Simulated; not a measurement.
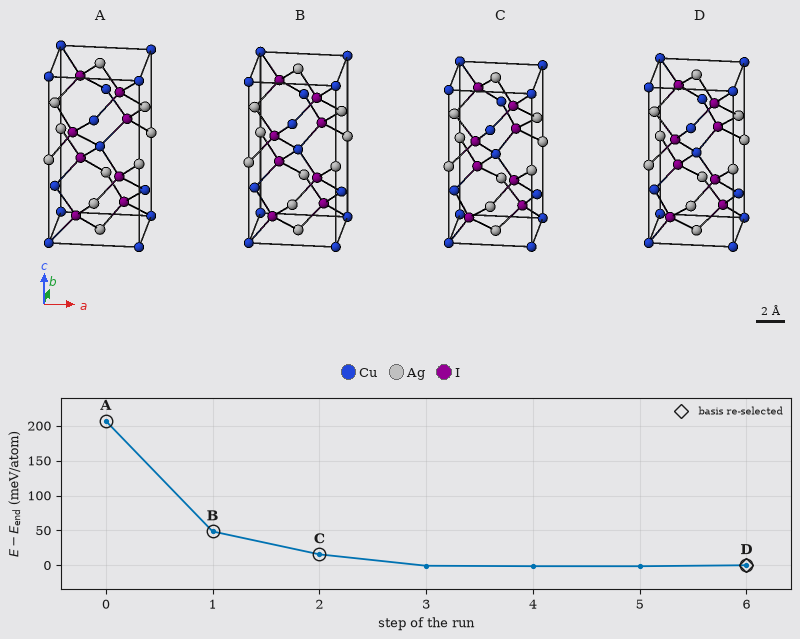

Frames of a relaxation of solid CuAgI$_{2}$ (built on the ZnSiP2-122 type type), marked on the history of the run. A ball-and-stick model of the conventional cell (2 times the calculation's cell), seen from a free direction. Lengths and directions refer to the drawn axes.

Computed with DFT, PBEsol, plane waves, PAW.

Input file:
```yaml
crystal:
  lattice:
    - [-3.34176568, 3.34176568, 6.50519812]
    - [3.34176568, -3.34176568, 6.50519812]
    - [3.34176568, 3.34176568, -6.50519812]
  atoms:
    - { symbol: Cu, position: [0.0, 0.0, 0.0] }
    - { symbol: Cu, position: [0.75, 0.25, 0.5] }
    - { symbol: Ag, position: [0.5, 0.5, 0.0] }
    - { symbol: Ag, position: [0.25, 0.75, 0.5] }
    - { symbol: I, position: [0.375, 0.3923012, 0.5173012] }
    - { symbol: I, position: [0.875, 0.8576988, 0.4826988] }
    - { symbol: I, position: [0.6076988, 0.125, 0.9826988] }
    - { symbol: I, position: [0.1423012, 0.625, 0.0173012] }
kpoints:
  mp_grid: { grid: [4, 4, 4] }
hamiltonian:
  xc: pbesol
scf:
  occupations: { method: fermi_dirac, width: 0.03 }
relax:
  f_tol: 0.01
  cell: {}
  max_steps: 120
output:
  write_density: true
  write_potential: true
  elf: true
  volumetric_format: npy
```

Command:
```bash
dft run input.yaml --threads 4 --pin off --max-ram 4608MiB --backend cpu --events-out ev --progress --plain --runs-dir out
```

Question: Describe the path.

Answer: The largest moves relative to the cell, 0.29 Å, are those of I5, I6, I7 and I8. I7 goes along +b. Cu and Ag stay in place. The drawn cell changes as follows: a = b 6.684 → 6.239 Å (−6.7 %), c 13.010 → 12.173 Å (−6.4 %); the volume changes by −18.5 %. Among the contacts that change: Cu1–I5 2.937 → 2.577 Å, Ag3–I5 2.803 → 2.791 Å. Bond angles that change, for instance: Cu1–I5–Cu2 105.1° → 115.5°, Ag3–I5–Ag4 112.6° → 102.7°, I5–Cu1–I6 112.8° → 107.6°. The space group stays I-42d (No. 122). The energy falls by 207 meV per atom in 5 accepted moves (6 points after the start). The largest force component goes from 0.98 to 0.00049 eV/Å. The pressure goes from −3.91 to −0.01 GPa. The SCF was repeated once at an unchanged geometry on a basis and grid sized afresh for the cell, which shifted the energy by 1.4 meV per atom at most. Energy changes below include the shifts from bases selected anew. From step 0 to 1: I atoms move most (0.19 Å), volume −10.0 %, energy −158 meV per atom. From step 1 to 2: I atoms move most (0.16 Å), volume −14.0 %, energy −32.9 meV per atom. From step 2 to 6: I atoms move most (0.06 Å), volume +5.3 %, energy −15.6 meV per atom.

Timing: the PBEsol relaxation behind this (8 atoms in its input) needed 63 s of wall time on 4 threads of Arm Neoverse V1, with a peak memory of 0.99 GiB. The host was shared, and the program was a development build.
